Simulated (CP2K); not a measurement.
# Inner-shell spectrum of hydroxyethylene, part 3 of 3

Where do the core excitations of hydroxyethylene lie (C K and O K edges), and which settings decide that?

CP2K 2026.2; core excitations of hydroxyethylene by linear-response TDDFT with core-valence separation.

So far. Step 9 (GW2X on another functional, C K edge): Against PBEh(45%) in aug-cc-pVTZ, the leading lines move by +4.18 eV (C1, to 285.10) and +4.29 eV (C2, to 286.72). Step 10 (Another basis, O K edge): Against PBEh(45%) in aug-cc-pVTZ, the leading line moves by +0.77 eV, to 531.00 eV; the strength of O3's goes from 0.0176 to 0.0260. The next line of O3 over the strength cut lies 0.60 eV higher, against 0.82.

### Step 11. Another basis, C K edge

Level of this step: core excitations by linear-response TDDFT with core-valence separation, all-electron GAPW, PBEh(45%) (CP2K).

Changed: basis from aug-cc-pVTZ to pc-1.

Contents of run.inp:

```
&GLOBAL
  PROJECT mol
  RUN_TYPE ENERGY
  PRINT_LEVEL LOW
  PREFERRED_DIAG_LIBRARY SCALAPACK
&END GLOBAL
&FORCE_EVAL
  &DFT
    BASIS_SET_FILE_NAME EMSL_BASIS_SETS
    POTENTIAL_FILE_NAME POTENTIAL
    AUTO_BASIS RI_XAS MEDIUM
    CHARGE 0
    &MGRID
      CUTOFF 300
      REL_CUTOFF 50
      NGRIDS 5
    &END MGRID
    &QS
      METHOD GAPW
    &END QS
    &POISSON
      PERIODIC NONE
      PSOLVER WAVELET
    &END POISSON
    &SCF
      SCF_GUESS ATOMIC
      EPS_SCF 1.0E-07
      MAX_SCF 60
    &END SCF
    &XC
      &XC_FUNCTIONAL
        &HYB_GGA_XC_PBEH
          _BETA 0.45
        &END HYB_GGA_XC_PBEH
      &END XC_FUNCTIONAL
      &HF
        FRACTION 0.45
        &MEMORY
          MAX_MEMORY 4800
        &END MEMORY
      &END HF
    &END XC
    &XAS_TDP
      &DONOR_STATES
        DEFINE_EXCITED BY_INDEX
        ATOM_LIST 1 2
        STATE_TYPES 1s 1s
        N_SEARCH 3
        LOCALIZE
      &END DONOR_STATES
      TAMM_DANCOFF T
      N_EXCITED 30
      GRID C 150 200
      &KERNEL
        RI_REGION 3
        &XC_FUNCTIONAL
          &HYB_GGA_XC_PBEH
            _BETA 0.45
          &END HYB_GGA_XC_PBEH
        &END XC_FUNCTIONAL
        &EXACT_EXCHANGE
          FRACTION 0.45
        &END EXACT_EXCHANGE
      &END KERNEL
    &END XAS_TDP
    &LOCALIZE
    &END LOCALIZE
  &END DFT
  &SUBSYS
    &CELL
      ABC 12 12 12
      PERIODIC NONE
    &END CELL
    &TOPOLOGY
      &CENTER_COORDINATES
      &END CENTER_COORDINATES
    &END TOPOLOGY
    &COORD
      C     1.026564    0.116810   -0.171827
      C    -0.224348   -0.130122    0.226580
      O    -1.323885    0.259078   -0.512997
      H     1.237941    0.640072   -1.102960
      H     1.857164   -0.212703    0.446253
      H    -0.446083   -0.655265    1.158956
      H    -2.127352   -0.017870   -0.044005
    &END COORD
    &KIND C
      BASIS_SET pc-1
      POTENTIAL ALL
    &END KIND
    &KIND O
      BASIS_SET pc-1
      POTENTIAL ALL
    &END KIND
    &KIND H
      BASIS_SET pc-1
      POTENTIAL ALL
    &END KIND
  &END SUBSYS
&END FORCE_EVAL
```

Command:

```sh
$ OMP_NUM_THREADS=2 cp2k.psmp -i run.inp -o run.out
```

Numbers of over 12 decimals in the logs are rounded to 6 here.

The log of the run:

```text
 [... SCF ...]
 Total energy:                                              -153.606801
 [...]
  # Start of calculations for donor state of type 1s for atom   1 of kind C
    The following localized MO(s) have been associated with the donor state(s)
    based on the overlap with the components of a minimal STO basis:
                                             Spin   MO index     overlap(sum)
                                                1          3          0.99847
[...]
Mulliken population analysis retricted to the associated MO(s) yields:
                                                  Spin  MO index     charge
                                                     1         2      0.999
    Calculations done:
    First singlet XAS excitation energy (eV):                282.525274
  !===========================================================================!
  !     End of TDDFPT driven X-rays absorption spectroscopy calculations      !
  !===========================================================================!
 ENERGY| Total FORCE_EVAL ( QS ) energy [hartree]           -153.606801
```

Wall time 30 s (2 threads of Arm Neoverse V1, shared host); peak memory 1 GiB.

Against PBEh(45%) in aug-cc-pVTZ, the leading lines move by +0.08 eV (C1, to 281.00) and +0.09 eV (C2, to 282.52). The next line of C1 over the strength cut lies 3.07 eV higher, against 2.34.

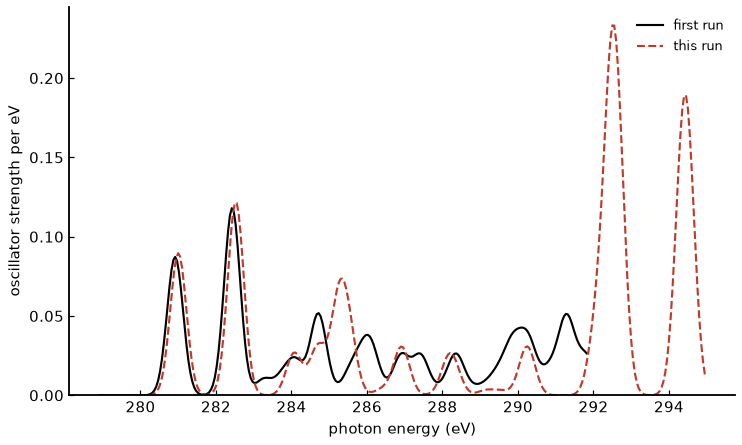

This run beside the first.

### Step 12. The C K edge level by level

```tsv
level	exact exchange (%)	C1 (eV)	C2 (eV)
PBEh(45%)	45	280.92	282.43
BHandHLYP	50	282.89	284.36
PBEh(45%) + GW2X	45	285.61	287.27
BHandHLYP + GW2X	50	285.10	286.72
```

Leading lines.

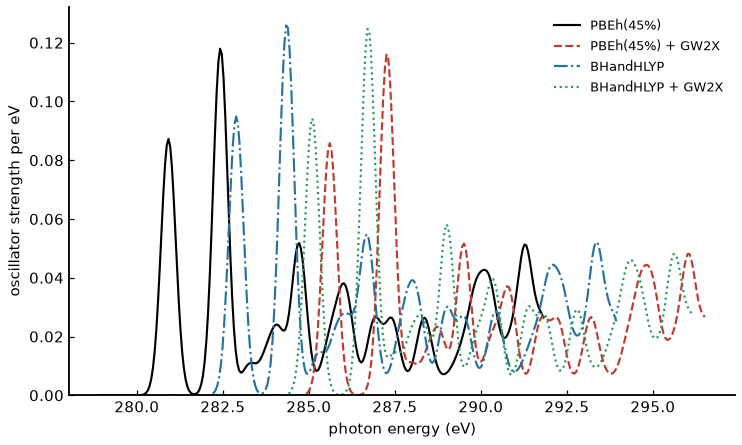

The spectrum at each level.

### Step 13. The O K edge level by level

```tsv
level	exact exchange (%)	O3 (eV)
PBE	0	510.64
PBEh(45%)	45	530.23
PBEh(45%) + GW2X	45	533.78
```

Leading lines.

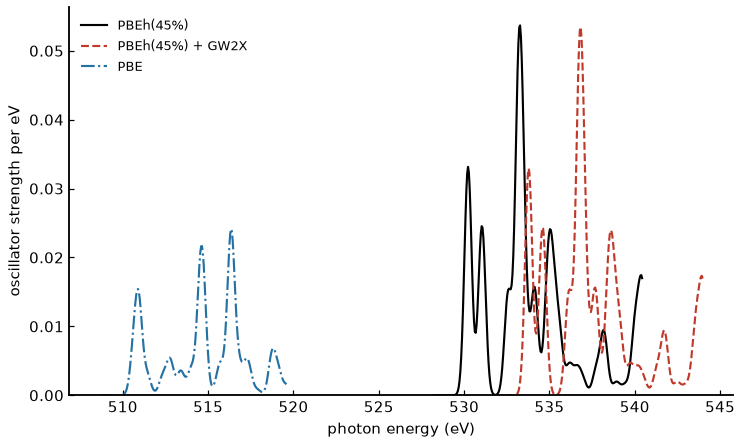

The spectrum at each level.

### Step 14. What came out

```json
{
 "C 1s ionisation energy, PBEh(45%) + GW2X": "C1 289.96 and C2 292.24 eV",
 "O 1s ionisation energy, PBEh(45%) + GW2X": "O3 537.15 eV",
 "C K edge, leading lines, PBEh(45%) + GW2X": "C1 285.61 eV and C2 287.27 eV",
 "O K edge, leading lines, PBEh(45%) + GW2X": "O3 533.78 eV"
}
```

In words: With GW2X the ionisation energy of C1 follows the functional less (289.96 and 289.87 eV) than the term value does (4.35 and 4.77 eV). At the C K edge the leading line of C1 moves from 280.9 eV (PBEh(45%)) to 282.9 eV (BHandHLYP); with GW2X it lies at 285.6 eV (PBEh(45%)) and 285.1 eV (BHandHLYP). At PBEh(45%) + GW2X the leading lines run from C1 (bonded to C and 2 H) to C2 (bonded to C, O and H) over 1.66 eV. At the O K edge the leading line of O3 moves from 510.6 eV (PBE) to 530.2 eV (PBEh(45%)); with GW2X it lies at 533.8 eV (PBEh(45%)). Lines are vertical, at one geometry, with no vibrational structure. GW2X ionisation energies and lines can be off by 1 to 2 eV either way, and a good line position may hide errors that cancel. These values hold no scalar relativity, about 0.1 eV for C 1s. Rydberg lines, and the discretised continuum above threshold, depend on the basis and the box.

[Banner, clock and machine lines of the logs are left out without a mark of their own.]

[Logs are printed without paths, hosts, clocks, repeated set-up lines and the standing remarks that a program may print on its own settings, such as how far it seeks lower states.]

[Hosts, paths, dates, database ids (printed as entryN), source tags and the programs' standing remarks are cut or masked in the printed files.]
